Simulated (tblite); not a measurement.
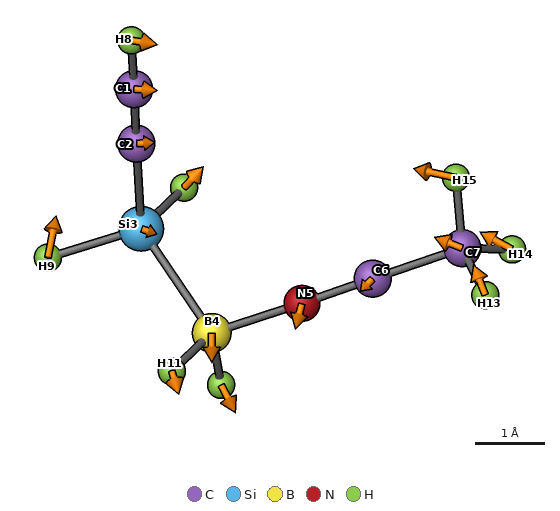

This is a relaxation of C₄H₈BNSi. The starting structure is drawn; orange arrows show the displacements, magnified 3 times. The two geometries are superimposed by the best rigid fit.

The picture is a ball-and-stick view, seen from a free direction.

Method: GFN2-xTB geometry optimisation, gas phase in tblite 0.8.0. 

Question: Describe the change and its energy.

Answer: After 80 geometry steps the energy has fallen by 0.207 eV. The atom that moves furthest after the best rigid fit is an H atom (0.23 Å). Largest moves by element: H 0.23 Å, C 0.15 Å, B 0.15 Å, N 0.13 Å, Si 0.09 Å. Among the contacts that change: B–Si 1.935 → 1.996 Å, C–C 1.469 → 1.432 Å, C–Si 1.828 → 1.863 Å, B–N 1.474 → 1.448 Å. Bond angles that change, for instance: C–Si–H 109.0° → 102.6°, B–Si–H 109.9° → 115.7°, B–Si–H 109.9° → 115.5°.

Time and hardware: the GFN2-xTB geometry optimisation behind this (15 atoms in its input) needed 0.39 s of wall time on one thread of Arm Neoverse V2, with a peak memory of 0.18 GiB. The host was shared, so the time is rough.
